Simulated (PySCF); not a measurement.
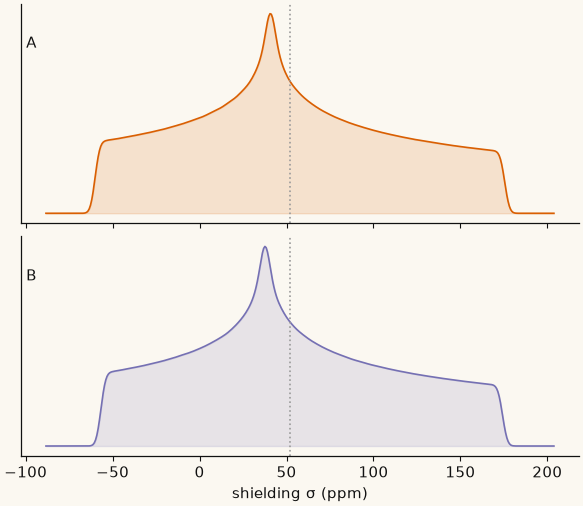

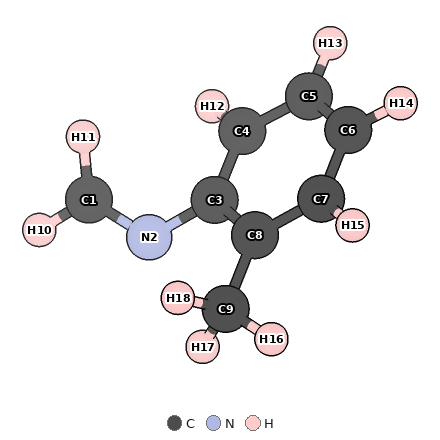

Static powder patterns (¹³C) from GIAO shielding tensors of C₈H₉N, SMILES C=Nc1ccccc1C, PBE0/pcSseg-1 (IEF-PCM methanol) in PySCF 2.14.0, at a PBE0-D3(BJ)/def2-SVP geometry (no frequency check); absolute shielding, one fixed geometry of the isolated molecule without any motion, no dipolar terms. The dotted line is the isotropic value; skew is 3(σiso − σ22)/span.

> The patterns belong to C6 and C5, from the top. Give the principal values, span and skew.

C6: σ11, σ22, σ33 = −60, 41, 176 ppm, isotropic 52, span 236 ppm, skew 0.14; C5: σ11, σ22, σ33 = −57, 38, 174 ppm, isotropic 52, span 231 ppm, skew 0.18.

Caveats: one conformer of a flexible molecule.

The PBE0/pcSseg-1 NMR shielding run behind this (18 atoms in its input) took 46 s (wall time) on one thread of Arm Neoverse N1, with a peak memory of 1 GiB. The host was shared, so the time is rough.
